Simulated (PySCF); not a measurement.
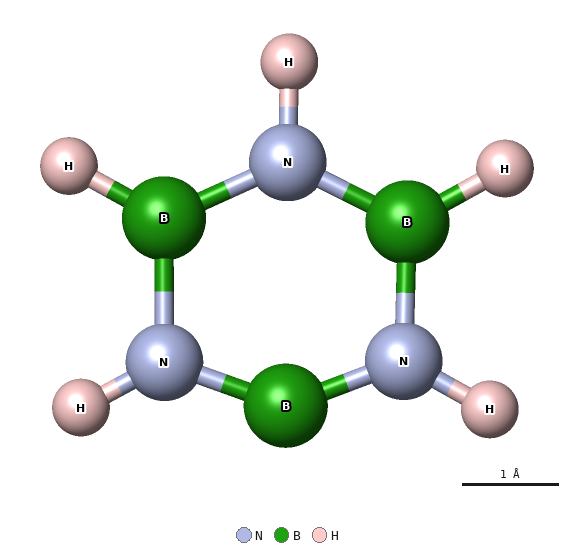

**Figure 1.** The starting structure (ball-and-stick view, seen on its broad side). Bond lengths as drawn: B–H 1.13 to 1.16 Å, B–N 1.31 to 1.50 Å and H–N 0.99 to 1.05 Å.

## B3N3H5 (charge +1): geometry relaxation

System: B3N3H5, charge +1.
Method: PBE0-D3(BJ)/def2-SVP geometry optimisation, gas phase (PySCF 2.14.0).

The input
```
{"job": {"xc": "PBE0", "basis": "def2-SVP", "d3": "d3bj", "grid": 2, "kind": "geom", "shake": 0.01}, "charge": 1, "multiplicity": 1}
N     -1.364904     0.759405    -0.058394
B     -0.412391     0.759334     1.035504
N      0.728947    -0.020429     0.830199
B      1.093602    -0.777728    -0.309102
N      0.074853    -0.760628    -1.412256
B     -0.958519     0.027934    -1.071822
H     -2.214874     1.333323     0.043127
H     -0.615283     1.385665     1.991494
H      1.421168    -0.029292     1.614281
H      2.022141    -1.416763    -0.423989
H      0.257947    -1.289322    -2.228743
```

The first line tells a small driver script what to run in PySCF; the rest is the geometry in Å.

Run as:
```bash
OMP_NUM_THREADS=1 python <driver script> task.json out
```

Output
```
step   0  E = -241.27125320  max force = 0.052458
step   1  E = -241.28048006  max force = 0.012562
step   2  E = -241.28016185  max force = 0.012498
step   3  E = -241.28096736  max force = 0.005020
step   4  E = -241.28109740  max force = 0.001003
step   5  E = -241.28110078  max force = 0.000689
step   6  E = -241.28110243  max force = 0.000281
optimisation converged
```

Trajectory as extended XYZ (Å, eV, eV/Å), 7 frames, from step=0 to step=6
```
11
Properties=species:S:1:pos:R:3:forces:R:3 step=0 energy=-6565.32521
N    -1.3649    0.7594   -0.0584   -2.6975   1.8538   0.3885
B    -0.4124    0.7593    1.0355    0.3652  -0.2796  -0.1501
N     0.7289   -0.0204    0.8302    1.9385  -0.4225   1.1192
B     1.0936   -0.7777   -0.3091   -2.2499   1.0072   0.0170
N     0.0748   -0.7606   -1.4123   -0.0309   0.4444   0.4807
B    -0.9585    0.0279   -1.0718    1.5316  -1.1499  -0.3104
H    -2.2149    1.3333    0.0431    0.4777  -0.3562  -0.0979
H    -0.6153    1.3857    1.9915   -0.2846   0.5304   0.7650
H     1.4212   -0.0293    1.6143   -0.7661   0.0067  -0.8626
H     2.0221   -1.4168   -0.4240    1.5408  -0.9664  -0.2606
H     0.2580   -1.2893   -2.2287    0.1754  -0.6677  -1.0889
11
Properties=species:S:1:pos:R:3:forces:R:3 step=1 energy=-6565.57628
N    -1.4247    0.8153   -0.0757    0.6460  -0.3806   0.0165
B    -0.4072    0.7850    1.0156   -0.2122   0.2900   0.3103
N     0.7574   -0.0035    0.8129   -0.5165  -0.0074  -0.5826
B     1.0667   -0.7832   -0.3370    0.3116  -0.1574  -0.0151
N     0.0847   -0.7721   -1.4512   -0.0195   0.0460   0.1832
B    -0.8971    0.0205   -1.0117   -0.3160   0.0931  -0.2593
H    -2.2719    1.3548    0.0002   -0.2793   0.1709   0.0162
H    -0.6332    1.4304    2.0005    0.0366  -0.0459  -0.0442
H     1.4301   -0.0103    1.5620    0.3315  -0.0168   0.3524
H     2.0582   -1.4383   -0.4648    0.0202  -0.0122   0.0034
H     0.2281   -1.3081   -2.3011   -0.0024   0.0204   0.0192
11
Properties=species:S:1:pos:R:3:forces:R:3 step=2 energy=-6565.56762
N    -1.4085    0.8102   -0.0722   -0.2609   0.2710   0.2457
B    -0.4183    0.8040    1.0419   -0.0259  -0.2462  -0.5274
N     0.7266   -0.0018    0.7825    0.5970  -0.0210   0.6427
B     1.0855   -0.7962   -0.3456   -0.4115   0.2478   0.0139
N     0.0848   -0.7750   -1.4456    0.1421  -0.2061  -0.1831
B    -0.9025    0.0192   -1.0212   -0.0079   0.0041  -0.0527
H    -2.2631    1.3535   -0.0020   -0.0189  -0.0311  -0.0736
H    -0.6326    1.4427    2.0307    0.0327  -0.0362  -0.0283
H     1.4095   -0.0120    1.5388    0.0096  -0.0133  -0.0128
H     2.0829   -1.4460   -0.4610   -0.0209   0.0238   0.0149
H     0.2267   -1.3082   -2.2968   -0.0355   0.0073  -0.0393
11
Properties=species:S:1:pos:R:3:forces:R:3 step=3 energy=-6565.58954
N    -1.4130    0.8112   -0.0754   -0.0901   0.1321   0.1705
B    -0.4142    0.7963    1.0316   -0.0139  -0.1018  -0.2340
N     0.7416   -0.0025    0.7982    0.2390  -0.0097   0.2581
B     1.0781   -0.7897   -0.3414   -0.1680   0.1089   0.0227
N     0.0818   -0.7743   -1.4475    0.0780  -0.0858  -0.0255
B    -0.9075    0.0200   -1.0255   -0.0093  -0.0015  -0.0643
H    -2.2672    1.3557   -0.0026    0.0169  -0.0353  -0.0409
H    -0.6329    1.4363    2.0178    0.0137  -0.0127  -0.0049
H     1.4248   -0.0126    1.5553   -0.0465  -0.0068  -0.0641
H     2.0733   -1.4413   -0.4629   -0.0062   0.0071  -0.0006
H     0.2265   -1.3085   -2.2978   -0.0136   0.0056  -0.0170
11
Properties=species:S:1:pos:R:3:forces:R:3 step=4 energy=-6565.59308
N    -1.4153    0.8126   -0.0761    0.0397   0.0011   0.0516
B    -0.4115    0.7918    1.0245   -0.0190   0.0066  -0.0159
N     0.7490   -0.0032    0.8061   -0.0148  -0.0023  -0.0157
B     1.0734   -0.7865   -0.3379   -0.0059   0.0099   0.0053
N     0.0804   -0.7742   -1.4461    0.0099  -0.0192   0.0109
B    -0.9104    0.0214   -1.0282   -0.0121   0.0025  -0.0401
H    -2.2686    1.3562   -0.0031   -0.0149  -0.0002  -0.0103
H    -0.6314    1.4319    2.0102    0.0029  -0.0002   0.0030
H     1.4304   -0.0132    1.5610    0.0168  -0.0007   0.0194
H     2.0676   -1.4386   -0.4641    0.0007  -0.0015  -0.0033
H     0.2276   -1.3076   -2.2966   -0.0033   0.0039  -0.0049
11
Properties=species:S:1:pos:R:3:forces:R:3 step=5 energy=-6565.59317
N    -1.4132    0.8121   -0.0759   -0.0005   0.0192   0.0354
B    -0.4113    0.7926    1.0255   -0.0074  -0.0035  -0.0182
N     0.7489   -0.0029    0.8073   -0.0017  -0.0032  -0.0051
B     1.0716   -0.7857   -0.3376    0.0166  -0.0036   0.0100
N     0.0797   -0.7755   -1.4468   -0.0069   0.0010   0.0149
B    -0.9108    0.0214   -1.0301    0.0027  -0.0016  -0.0171
H    -2.2674    1.3553   -0.0040   -0.0015  -0.0066  -0.0088
H    -0.6313    1.4326    2.0112    0.0007   0.0005   0.0011
H     1.4312   -0.0136    1.5624   -0.0055  -0.0022  -0.0096
H     2.0659   -1.4377   -0.4643    0.0011  -0.0018  -0.0025
H     0.2277   -1.3080   -2.2979    0.0024   0.0018  -0.0001
11
Properties=species:S:1:pos:R:3:forces:R:3 step=6 energy=-6565.59322
N    -1.4136    0.8132   -0.0758   -0.0057   0.0078   0.0031
B    -0.4113    0.7924    1.0244    0.0010   0.0014   0.0042
N     0.7489   -0.0035    0.8071    0.0103  -0.0032   0.0063
B     1.0726   -0.7866   -0.3371   -0.0031   0.0034   0.0046
N     0.0793   -0.7756   -1.4452   -0.0033  -0.0039  -0.0041
B    -0.9113    0.0223   -1.0305    0.0093  -0.0021   0.0021
H    -2.2684    1.3557   -0.0049    0.0066  -0.0068  -0.0017
H    -0.6306    1.4323    2.0105   -0.0001   0.0011   0.0010
H     1.4311   -0.0140    1.5626   -0.0145   0.0013  -0.0135
H     2.0669   -1.4387   -0.4646   -0.0014   0.0002  -0.0007
H     0.2277   -1.3069   -2.2968    0.0007   0.0008  -0.0013
```

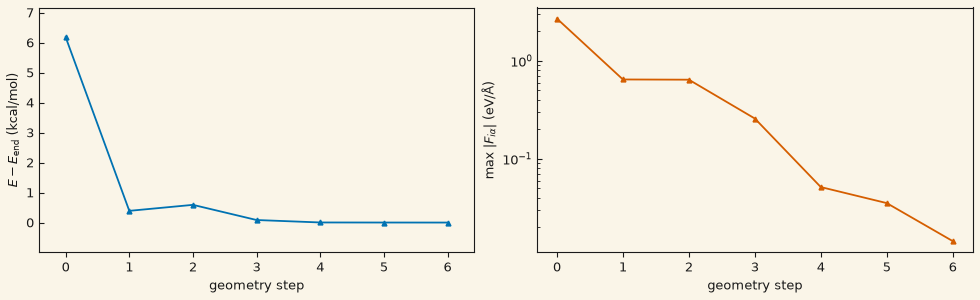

**Figure 2.** Progress of the relaxation, step by step (steps are counted from 0).

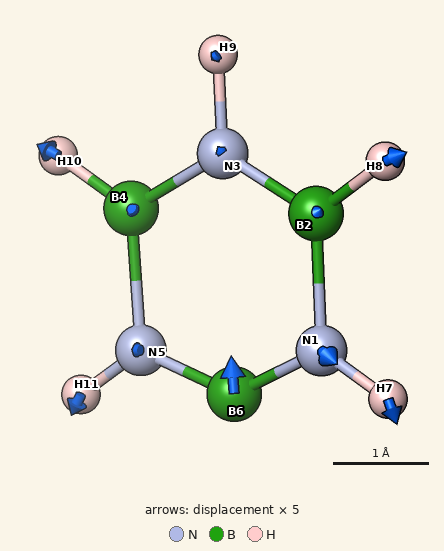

**Figure 3.** The starting structure with the displacements as blue arrows, magnified 5 times (ball-and-stick view, seen at a tilt). The two geometries are laid on each other by the best rigid fit. B6 moves most after the best rigid fit: 0.083 Å. By element the largest moves are B 0.083 Å, N 0.062 Å, H 0.061 Å. Distances before and after: B4–H10 1.133 → 1.196 Å, N1–B2 1.450 → 1.488 Å, B2–H8 1.161 → 1.196 Å, N3–H9 1.046 → 1.018 Å. Among the angles that change: N1–B6–N5 139.4° → 148.4°, B2–N1–B6 112.2° → 105.5°, B4–N5–B6 110.0° → 105.5°. Over 6 geometry steps the energy falls by 6.18 kcal/mol. Largest force component: 2.7 eV/Å at the start, 0.015 eV/Å at the end. (Atoms are counted from 1 in the order of the input.)

Summary

| quantity | value |
| --- | --- |
| outcome | converged |
| total energy | −241.281102 hartree |
| point group | C2v |
| hardware | 1 CPU thread, shared host |
| wall time | 38 s |
| peak memory | 0.6 GiB |

Hardware used: one thread of Arm Neoverse V1. The machine was shared with other jobs.
